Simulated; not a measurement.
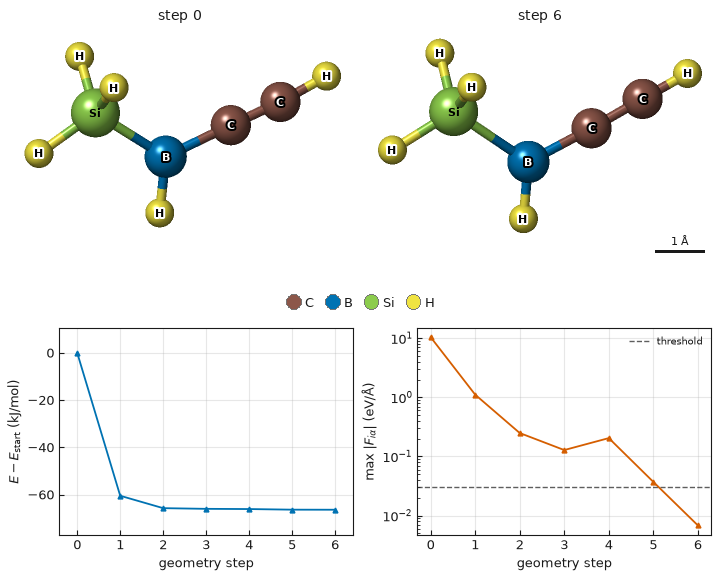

First and last geometry of a relaxation of C2H5BSi (coarse preliminary run), with the history of the run. Style: ball-and-stick. Shown at a tilt.

The start comes from a force field.

Theory: RKS PBE-D4/def2-SVP.

Input file:
```yaml
crystal:
  periodic: [false, false, false]
  atoms:
    - {symbol: C, position_ang: [0.277400, 2.462700, -0.264900]}
    - {symbol: C, position_ang: [0.467300, 1.348400, -0.039300]}
    - {symbol: B, position_ang: [0.745600, -0.118500, 0.250800]}
    - {symbol: Si, position_ang: [-0.519500, -1.456400, 0.007800]}
    - {symbol: H, position_ang: [0.018100, 3.515800, -0.503700]}
    - {symbol: H, position_ang: [1.849100, -0.416900, 0.650400]}
    - {symbol: H, position_ang: [-0.991600, -1.470200, -1.392300]}
    - {symbol: H, position_ang: [-0.015900, -2.770700, 0.361300]}
    - {symbol: H, position_ang: [-1.742000, -1.140500, 0.912900]}
basis:
  gaussian: {orbitals: def2-SVP}
hamiltonian: {xc: pbe, dispersion: d4}
relax: {f_tol: 0.03, max_steps: 200}
```

Command:
```bash
dft run in.yaml --threads 2 --pin off --events-out ev --progress --plain --max-ram 4352MiB
```

Read the history and describe the run.

It converged. After 6 geometry steps the energy has fallen by 66.4 kJ/mol. Largest force component: 10 eV/Å at the start, 0.0068 eV/Å at the end. The atom that moves furthest after the best rigid fit is H8 (0.16 Å). By element the largest moves are H 0.16 Å, B 0.13 Å, C 0.08 Å, Si 0.06 Å. Some distances before and after: B3–Si4 1.857 → 2.027 Å, C1–C2 1.153 → 1.236 Å, Si4–H8 1.451 → 1.506 Å, Si4–H9 1.554 → 1.510 Å. Among the angles between lasting bonds that change: C2–B3–Si4 123.0° → 119.1°, C2–C1–H5 175.8° → 179.5°, Si4–B3–H6 119.1° → 121.7°.

| step | E − E(0), kJ/mol | largest force component, eV/Å |
| --- | --- | --- |
| 0 | 0.00 | 10.4380 |
| 1 | -60.49 | 1.1108 |
| 2 | -65.74 | 0.2494 |
| 3 | -66.02 | 0.1284 |
| 4 | -66.11 | 0.2046 |
| 5 | -66.37 | 0.0371 |
| 6 | -66.40 | 0.0068 |

Run time: the run behind this (9 atoms in its input) needed 8 s of wall time on 2 threads of Arm Neoverse V2. The host was shared, so the time is rough. The program was a development build.
